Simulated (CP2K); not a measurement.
**[BHBrF2]− (SMILES F[BH-](F)Br) at PM6**

What is the vertical singlet–triplet gap of [BHBrF2]− at PM6? 

The results are computed with CP2K 2026.2.

2 further runs of the same task are left out: 1 that didn't finish, 1 set aside as unsound or not needed.

### Step 1. Starting point

[BHBrF2]− has 5 atoms, charge -1, and is taken as a singlet. SMILES: `F[BH-](F)Br`. The coordinates come from a GFN2-xTB relaxation.

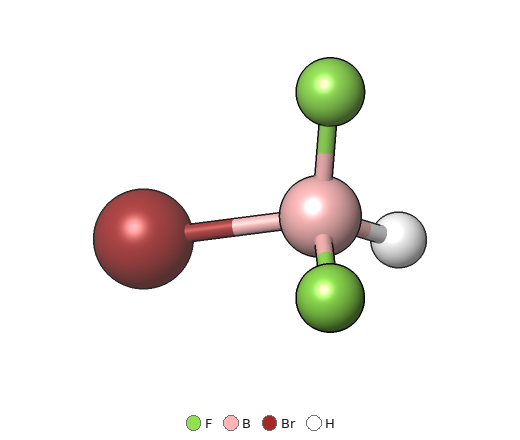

Viewed from a chosen angle; fluorine green, boron pink, bromine red, hydrogen white.

### Step 2. Energy and gradient at PM6

File run.inp:

```
&GLOBAL
   PROJECT run
   RUN_TYPE ENERGY_FORCE
   PRINT_LEVEL MEDIUM
&END GLOBAL
&FORCE_EVAL
   METHOD QUICKSTEP
   &DFT
      CHARGE -1
      &QS
         METHOD PM6
         EPS_DEFAULT 1.0E-10
         &SE
            &COULOMB
               CUTOFF [angstrom] 50
               RC_RANGE [angstrom] 0
            &END COULOMB
            &EXCHANGE
               CUTOFF [angstrom] 50
               RC_RANGE [angstrom] 0
            &END EXCHANGE
         &END SE
      &END QS
      &POISSON
         PERIODIC NONE
         POISSON_SOLVER ANALYTIC
      &END POISSON
      &SCF
         SCF_GUESS ATOMIC
         EPS_SCF 1.0E-06
         MAX_SCF 30
         &OT
            MINIMIZER CG
            PRECONDITIONER FULL_ALL
         &END OT
         &OUTER_SCF
            EPS_SCF 1.0E-06
            MAX_SCF 5
         &END OUTER_SCF
      &END SCF
      &PRINT
         &MOMENTS
            PERIODIC F
            REFERENCE COM
            MAX_MOMENT 1
         &END MOMENTS
         &MO_CUBES
            NLUMO 5
            NHOMO -1
            WRITE_CUBE F
         &END MO_CUBES
         &HIRSHFELD OFF
         &END HIRSHFELD
      &END PRINT
   &END DFT
   &SUBSYS
      &CELL
         ABC 12.8 12 12.3
         PERIODIC NONE
      &END CELL
      &COORD
         F      0.042020    -0.365570     1.377610
         B      0.114430     0.099850     0.072660
         F      1.268250    -0.393830    -0.518720
         Br    -1.491760    -0.648290    -0.955420
         H      0.067050     1.307850     0.023870
      &END COORD
      &TOPOLOGY
         &CENTER_COORDINATES
         &END CENTER_COORDINATES
      &END TOPOLOGY
   &END SUBSYS
   &PRINT
      &FORCES ON
      &END FORCES
   &END PRINT
&END FORCE_EVAL
```

Command:

```bash
$ OMP_NUM_THREADS=1 cp2k.psmp -i run.inp -o run.out
```

The program printed:

```text
CP2K| version string:                                       CP2K version 2026.2
 CP2K| Input file name                                                   run.inp

 GLOBAL| Basis set file name                                           BASIS_SET
 GLOBAL| Potential file name                                           POTENTIAL
 GLOBAL| Coordinate file name                                      __STD_INPUT__
 GLOBAL| Method name                                                        CP2K
 GLOBAL| Project name                                                        run
 GLOBAL| Run type                                                   ENERGY_FORCE
 GLOBAL| FFT library                                                       FFTW3
 GLOBAL| Diagonalization library                                       ScaLAPACK
 GLOBAL| Global print level                                               MEDIUM
 GLOBAL| Total number of message passing processes                             1
 GLOBAL| Number of threads for this process                                    1
 GLOBAL| CPU model name                          AMD EPYC 7R43 64-Core Processor

 CELL| Volume [angstrom^3]:                                          1889.280000
 CELL| Vector a [angstrom]:      12.800     0.000     0.000   |a| =    12.800000
 CELL| Vector b [angstrom]:       0.000    12.000     0.000   |b| =    12.000000
 CELL| Vector c [angstrom]:       0.000     0.000    12.300   |c| =    12.300000
 CELL| Angle (b,c), alpha [degree]:                                    90.000000
 CELL| Angle (a,c), beta  [degree]:                                    90.000000
 CELL| Angle (a,b), gamma [degree]:                                    90.000000
 CELL| Numerically orthorhombic:                                             YES
 CELL| Periodicity                                                          NONE

 GENERATE|  Preliminary Number of Bonds generated:                             0
 GENERATE|  Achieved consistency in connectivity generation.

                                   2008 - 2015

 SEMIEMPIRICAL|                             Coulomb Integral cutoff/taper values
 SEMIEMPIRICAL| Cutoff [a.u.]                                             94.486
 SEMIEMPIRICAL| Taper  [a.u.]                                             94.486
 SEMIEMPIRICAL| Range  [a.u.]                                              0.000

 SEMIEMPIRICAL|                            Exchange Integral cutoff/taper values
 SEMIEMPIRICAL| Cutoff [a.u.]                                             94.486
 SEMIEMPIRICAL| Taper  [a.u.]                                             94.486
 SEMIEMPIRICAL| Range  [a.u.]                                              0.000

 ATOMIC KIND INFORMATION

  1. Atomic kind: F                                     Number of atoms:       2

     Orbital Basis Set                                           Fluorine_STO-6G

       Number of orbital shell sets:                                           2
       Number of orbital shells:                                               2
       Number of primitive Cartesian functions:                               12
       Number of Cartesian basis functions:                                    4
       Number of spherical basis functions:                                    4
       Norm type:                                                              2

     AE Potential information for                                       Fluorine
       Gaussian exponent of the core charge distribution:               3.858025
       Electronic configuration (s p d ...):                       2   5   0   0

  2. Atomic kind: B                                     Number of atoms:       1

     Orbital Basis Set                                              Boron_STO-6G

       Number of orbital shell sets:                                           2
       Number of orbital shells:                                               2
       Number of primitive Cartesian functions:                               12
       Number of Cartesian basis functions:                                    4
       Number of spherical basis functions:                                    4
       Norm type:                                                              2

     AE Potential information for                                          Boron
       Gaussian exponent of the core charge distribution:               2.974420
       Electronic configuration (s p d ...):                       2   1   0   0

  3. Atomic kind: Br                                    Number of atoms:       1

     Orbital Basis Set                                            Bromine_STO-6G

       Number of orbital shell sets:                                           3
       Number of orbital shells:                                               3
       Number of primitive Cartesian functions:                               18
       Number of Cartesian basis functions:                                   10
       Number of spherical basis functions:                                    9
       Norm type:                                                              2

     AE Potential information for                                        Bromine
       Gaussian exponent of the core charge distribution:               1.538935
       Electronic configuration (s p d ...):                       2   5   0   0

  4. Atomic kind: H                                     Number of atoms:       1

     Orbital Basis Set                                           Hydrogen_STO-6G

       Number of orbital shell sets:                                           1
       Number of orbital shells:                                               1
       Number of primitive Cartesian functions:                                6
       Number of Cartesian basis functions:                                    1
       Number of spherical basis functions:                                    1
       Norm type:                                                              2

     AE Potential information for                                       Hydrogen
       Gaussian exponent of the core charge distribution:              12.500000
       Electronic configuration (s p d ...):                       1   0   0   0

 MOLECULE KIND INFORMATION

 All atoms are their own molecule, skipping detailed information

 TOTAL NUMBERS AND MAXIMUM NUMBERS

  Total number of            - Atomic kinds:                                   4
                             - Atoms:                                          5
                             - Shell sets:                                    10
                             - Shells:                                        10
                             - Primitive Cartesian functions:                 60
                             - Cartesian basis functions:                     23
                             - Spherical basis functions:                     22

  Maximum angular momentum of the orbital basis functions:                     2

 MODULE QUICKSTEP: ATOMIC COORDINATES IN ANGSTROM

   Atom Kind Element         X             Y             Z       Z(eff)     Mass
      1    1 F     9      6.553775      5.304650      7.316515   7.0000  18.9984
      2    2 B     5      6.626185      5.770070      6.011565   3.0000  10.8110
      3    1 F     9      7.780005      5.276390      5.420185   7.0000  18.9984
      4    3 Br   35      5.019995      5.021930      4.983485   7.0000  79.9040
      5    4 H     1      6.578805      6.978070      5.962775   1.0000   1.0079

 SCF PARAMETERS         Density guess:                                    ATOMIC
                        --------------------------------------------------------
                        max_scf:                                              30
                        max_scf_history:                                       0
                        max_diis:                                              4
                        --------------------------------------------------------
                        eps_scf:                                        1.00E-06
                        eps_scf_history:                                0.00E+00
                        eps_diis:                                       0.00E+00
                        eps_eigval:                                     1.00E-05
                        --------------------------------------------------------
                        level_shift [a.u.]:                             0.000000
                        --------------------------------------------------------
                        Outer loop SCF in use
                        No variables optimised in outer loop
                        eps_scf                                         1.00E-06
                        max_scf                                                5
                        No outer loop optimization
                        step_size                                       5.00E-01

 PW_GRID| Information for grid number                                          1
 PW_GRID| Cutoff [a.u.]                                                      1.0
 PW_GRID| spherical cutoff:                                                   NO
 PW_GRID|   Bounds   1             -6       5                Points:          12
 PW_GRID|   Bounds   2             -6       5                Points:          12
 PW_GRID|   Bounds   3             -6       5                Points:          12
 PW_GRID| Volume element (a.u.^3)   7.378         Volume (a.u.^3)     12749.4936
 PW_GRID| Grid span                                                    FULLSPACE

 POISSON| Solver                                                        ANALYTIC
 POISSON| Periodicity                                                       NONE

 Extrapolation method: initial_guess

 Number of electrons:                                                         26
 Number of occupied orbitals:                                                 13
 Number of molecular orbitals:                                                13

 Number of orbital functions:                                                 22
 Number of independent orbital functions:                                     22

 SCF WAVEFUNCTION OPTIMIZATION

  ----------------------------------- OT ---------------------------------------
  Minimizer      : CG                  : conjugate gradient
  Preconditioner : FULL_ALL            : diagonalization, state selective
  Precond_solver : DEFAULT
  Line search    : 2PNT                : 2 energies, one gradient
  stepsize       :    0.15000000                  energy_gap     :    0.08000000
  eps_taylor     :   0.10000E-15                  max_taylor     :             4
  ----------------------------------- OT ---------------------------------------

  Step     Update method      Time    Convergence         Total energy    Change
  ------------------------------------------------------------------------------
     1 OT CG       0.15E+00    0.0     0.30970490       -42.7682517107 -4.28E+01
     - OT LS       0.14E+00    0.0                      -44.6832764679
     2 OT CG       0.14E+00    0.0     0.14197844       -44.7414569706 -1.97E+00
     - OT LS       0.92E-01    0.0                      -44.8726067645
     3 OT CG       0.92E-01    0.0     0.12357597       -44.9349572257 -1.94E-01
     - OT LS       0.12E+00    0.0                      -45.1790344172
[... 51 lines of this table left out ...]
     - OT LS       0.15E+00    0.0                      -45.7875907731
    30 OT CG       0.15E+00    0.0     0.00165234       -45.7875966446 -8.76E-05

  Leaving inner SCF loop after reaching    30 steps.

  Core-core repulsion energy [eV]:                           1286.96582716841476
  Core Hamiltonian energy [eV]:                             -2095.41757236406193
  Two-electron integral energy [eV]:                         -874.98424593882282
  Electronic energy [eV]:                                   -2532.90969533347334

  Total energy [eV]:                                        -1245.94386816505835

  Atomic reference energy [eV]:                              1235.00143364298197
  Heat of formation [kcal/mol]:                              -252.33855468649918

  outer SCF iter =    1 RMS gradient =   0.17E-02 energy =        -45.7875966446

  ----------------------------------- OT ---------------------------------------
  Minimizer      : CG                  : conjugate gradient
  Preconditioner : FULL_ALL            : diagonalization, state selective
  Precond_solver : DEFAULT
  Line search    : 2PNT                : 2 energies, one gradient
  stepsize       :    0.15000000                  energy_gap     :    0.08000000
  eps_taylor     :   0.10000E-15                  max_taylor     :             4
  ----------------------------------- OT ---------------------------------------

  Step     Update method      Time    Convergence         Total energy    Change
  ------------------------------------------------------------------------------
     1 OT CG       0.15E+00    0.0     0.00152524       -45.7876466866 -5.00E-05
     - OT LS       0.38E+00    0.0                      -45.7877265424
     2 OT CG       0.38E+00    0.0     0.00035211       -45.7877715366 -1.25E-04
     - OT LS       0.39E+00    0.0                      -45.7877784981
     3 OT CG       0.39E+00    0.0     0.00009305       -45.7877785130 -6.98E-06
     - OT LS       0.34E+00    0.0                      -45.7877789233
[... 5 lines of this table left out ...]
     - OT LS       0.35E+00    0.0                      -45.7877789701
     7 OT CG       0.35E+00    0.0     0.00000051       -45.7877789701 -2.79E-10

  *** SCF run converged in     7 steps ***

  Core-core repulsion energy [eV]:                           1286.96582716841476
  Core Hamiltonian energy [eV]:                             -2095.10577149379924
  Two-electron integral energy [eV]:                         -875.61777033651515
  Electronic energy [eV]:                                   -2532.91465666205704

  Total energy [eV]:                                        -1245.94882949364182

  Atomic reference energy [eV]:                              1235.00143364298197
  Heat of formation [kcal/mol]:                              -252.45296565067568

  outer SCF iter =    2 RMS gradient =   0.51E-06 energy =        -45.7877789701
  outer SCF loop converged in   2 iterations or   72 steps

 POPULATION ANALYSIS

  # Atom   Element   Kind        Atomic population                    Net charge
       1      F         1                 7.354394                     -0.354394
       3      F         1                 7.354420                     -0.354420
       2      B         2                 2.797065                      0.202935
       4      Br        3                 7.529707                     -0.529707
       5      H         4                 0.964414                      0.035586
 # Total charge                          26.000000                     -1.000000

 SE_DIPOLE| Dipole type                                             non-periodic
 SE_DIPOLE| Moment [a.u.]           0.75069713      -0.04161944       0.48610217
 SE_DIPOLE| Moment [Debye]          1.90808160      -0.10578604       1.23554836
 SE_DIPOLE| Derivative [a.u.]       0.00000000       0.00000000       0.00000000

 *** WARNING in qs_scf_post_se.F:140 :: Printing of MO cube files not ***
 *** implemented for Semi-Empirical method.                           ***

 ENERGY| Total FORCE_EVAL ( QS ) energy [hartree]            -45.787778970079991

 FORCES| Atomic forces [hartree/bohr]
 FORCES|   Atom     x               y               z               |f|
 FORCES|      1  9.58242270E-03 -4.04134652E-03 -7.54298704E-04   1.04270932E-02
 FORCES|      2  1.37225160E-02  1.94961820E-02  8.56427471E-03   2.53328909E-02
 FORCES|      3  3.22696893E-03 -3.89861520E-03  9.14578995E-03   1.04526553E-02
 FORCES|      4 -2.38269002E-02 -7.80302454E-03 -1.52768068E-02   2.93596524E-02
 FORCES|      5 -2.70500748E-03 -3.75319578E-03 -1.67895915E-03   4.92163061E-03
 FORCES| Sum     2.49800181E-16  1.66533454E-16  7.35522754E-16
 FORCES| Total atomic force                                       7.94435172E-16

 MEMORY| Estimated peak process memory [MiB]                                 188

 -------------------------------------------------------------------------------
 ----                             MULTIGRID INFO                            ----
 -------------------------------------------------------------------------------
 total grid count     :          2352              cutoff [a.u.]            1.00

 -------------------------------------------------------------------------------
 -                                                                             -
 -                                T I M I N G                                  -
 -                                                                             -
 -------------------------------------------------------------------------------
 SUBROUTINE                       CALLS  ASD         SELF TIME        TOTAL TIME
                                MAXIMUM       AVERAGE  MAXIMUM  AVERAGE  MAXIMUM
 CP2K                                 1  1.0    0.005    0.005    0.666    0.666
 qs_forces                            1  2.0    0.000    0.000    0.655    0.655
 qs_energies                          1  3.0    0.000    0.000    0.653    0.653
 scf_env_do_scf                       1  4.0    0.000    0.000    0.649    0.649
 scf_env_do_scf_inner_loop           72  5.0    0.006    0.006    0.634    0.634
 qs_scf_new_mos                      72  6.0    0.001    0.001    0.569    0.569
 qs_scf_loop_do_ot                   72  7.0    0.001    0.001    0.568    0.568
 ot_scf_mini                         72  8.0    0.001    0.001    0.531    0.531
 dbcsr_multiply_generic            1010 11.0    0.028    0.028    0.479    0.479
 ot_mini                             72  9.0    0.000    0.000    0.271    0.271
 qs_ot_get_derivative                37 10.0    0.000    0.000    0.225    0.225
 make_m2s                          2020 12.0    0.016    0.016    0.217    0.217
 qs_ot_get_p                         74  8.9    0.000    0.000    0.189    0.189
 qs_ot_get_derivative_diag           29 11.0    0.001    0.001    0.149    0.149
 make_images                       2020 13.0    0.035    0.035    0.127    0.127
 -------------------------------------------------------------------------------

 -------------------------------------------------------------------------------
```

It took 1.8 s on 1 thread of AMD EPYC 7R43 (Zen 3), shared host; peak memory 0.18 GiB.

(Continued in part 2 of 2.)
